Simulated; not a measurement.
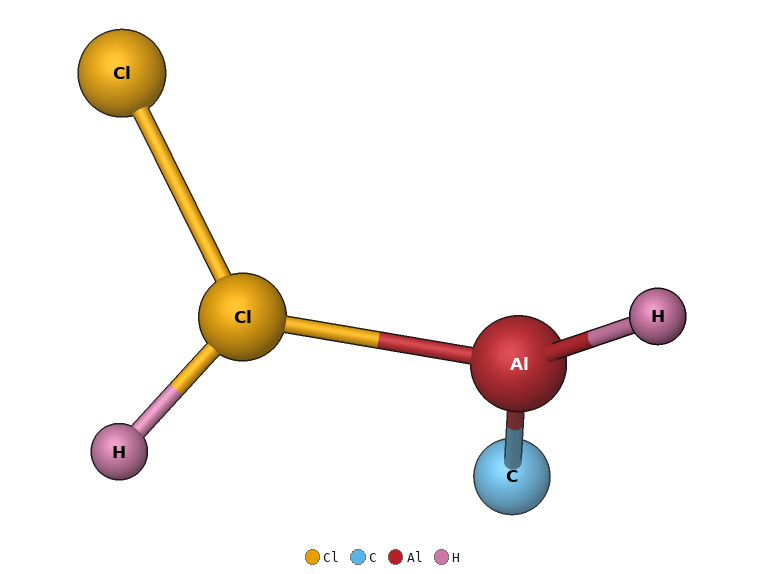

The structure as it stands in the input.

The calculation was set up as follows.

```yaml
crystal:
  periodic: [false, false, false]
  atoms:
    - {symbol: Cl, position_ang: [-1.810096, -0.149940, -1.930527]}
    - {symbol: C, position_ang: [0.392559, -1.679398, 1.433295]}
    - {symbol: Al, position_ang: [1.076511, -0.151061, 0.227862]}
    - {symbol: Cl, position_ang: [-0.807163, 0.438033, -0.254218]}
    - {symbol: H, position_ang: [-1.607085, 1.063842, 0.604494]}
    - {symbol: H, position_ang: [2.407960, 0.467315, -0.275504]}
basis:
  gaussian: {orbitals: def2-SVP}
total_charge: 1
hamiltonian: {xc: pbe, dispersion: d4}
relax: {f_tol: 0.03, max_steps: 250}
```

It was started with:

```sh
dft run in.yaml --threads 2 --pin off --events-out ev --progress --plain --max-ram 4352MiB
```

What the program printed (its end):

```
mean field -32673.90626458 eV, -1200.7439080543 hartree, gradient 1.1e-5 eV, S^2 0.000000; 2 other end points of the search recorded, 0 dependent functions left out
the calculation of the forces begins
reference -32673.90630383 eV, -1200.7439094967 hartree; 27, 27 occupied and 51, 51 virtual orbitals, 857 factors
Total energy: -32674.02487335 eV, -1200.7482668460 hartree
Atom 0 at    -2.914083    -0.168803    -1.263544 Å, force    -0.022796    -0.019625     0.026871 eV/Å
Atom 1 at     0.696312     0.276573     0.702478 Å, force     0.027361    -0.015504     0.004857 eV/Å
Atom 2 at     2.494992     0.287404    -0.055277 Å, force    -0.002914     0.003710    -0.000512 eV/Å
Atom 3 at    -0.758864     0.919102     0.466306 Å, force    -0.026289     0.013497    -0.006964 eV/Å
Atom 4 at    -3.665762    -0.832969    -0.429160 Å, force     0.022739     0.019686    -0.025446 eV/Å
Atom 5 at     3.800092    -0.492516     0.384600 Å, force     0.001899    -0.001764     0.001194 eV/Å
Dipole moment:     1.079217     0.058143     0.124815 e Å
```

The run behind this (6 atoms in its input) took 51 s on 2 threads of Arm Neoverse V1. The host was shared, and the program was a development build.
